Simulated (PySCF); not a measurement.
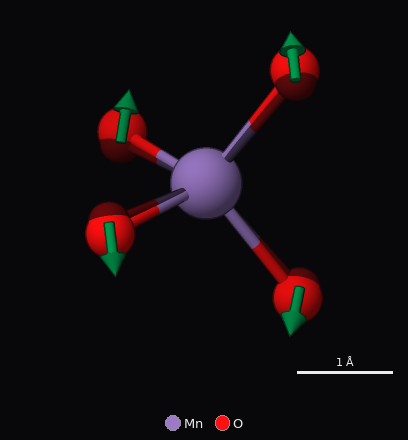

This is a relaxation of MnO4 (charge −2, multiplicity 2). The starting structure is drawn faded, the final one solid; green arrows show the displacements, 5 times their true length. The two geometries are superimposed by the best rigid fit.

The picture is a ball-and-stick view, seen from a free direction.

The start comes from GFN2-xTB.

Level of theory: PBE0-D3(BJ)/def2-SVP geometry optimisation, gas phase (PySCF). 

### What happened in the run?

The energy falls by 8.93 kcal/mol in 3 geometry steps. Largest force component: 2.5 eV/Å at the start, 0.0039 eV/Å at the end. The atom that moves furthest after the best rigid fit is an O atom (0.12 Å). Mn stays in place. Among the contacts that change: Mn–O 1.584 → 1.628 Å. Bond angles that change, for instance: O–Mn–O 118.6° → 110.8°, O–Mn–O 105.0° → 108.8°.

Limits of the set-up: the basis has no diffuse functions, which an anion needs.

Cost: the PBE0-D3(BJ)/def2-SVP geometry optimisation behind this (5 atoms in its input) took 29 s of wall time on one thread (processor not recorded).
